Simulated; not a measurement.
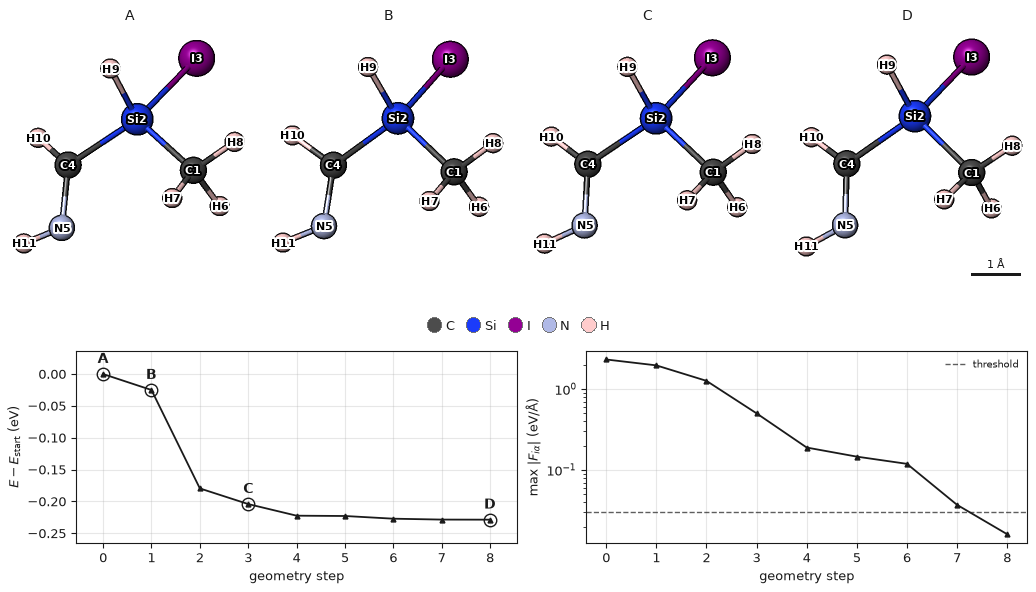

Frames of a relaxation of C2H6INSi (coarse preliminary run), marked on the history of the run. A ball-and-stick model, seen at a tilt.

The start comes from a force field.

Computed with an electronic-structure code, RKS PBE-D4/def2-SVP. Settings: force threshold 0.03 eV/Å; at most 200 steps.

### Describe the path.

The energy falls by 0.229 eV in 8 geometry steps. The largest force component goes from 2.3 to 0.016 eV/Å. H11 moves most after the best rigid fit: 0.14 Å. By element the largest moves are H 0.14 Å, N 0.14 Å, I 0.07 Å, Si 0.07 Å, C 0.06 Å. Among the contacts that change: C1–Si2 1.797 → 1.873 Å, C1–H8 1.143 → 1.107 Å, Si2–C4 1.872 → 1.903 Å, N5–H11 1.012 → 1.039 Å. Among the angles between lasting bonds that change: Si2–C1–H7 114.9° → 108.9°, H6–C1–H8 103.4° → 109.3°, H7–C1–H8 103.9° → 109.4°. Cost: 15 s on 4 threads of Intel Xeon @ 2.80GHz (shared host). From step 0 to 1: C4 moves most (0.19 Å), energy −0.025 eV. From step 1 to 3: C4 moves most (0.13 Å), energy −0.179 eV. From step 3 to 8: H6 moves most (0.10 Å), energy −0.024 eV.

```csv
step,"E − E(0), eV","largest force component, eV/Å"
0,0.0000,2.3199
1,-0.0250,1.9624
2,-0.1795,1.2635
3,-0.2040,0.5011
4,-0.2223,0.1893
5,-0.2228,0.1462
6,-0.2270,0.1191
7,-0.2284,0.0371
8,-0.2285,0.0161
```
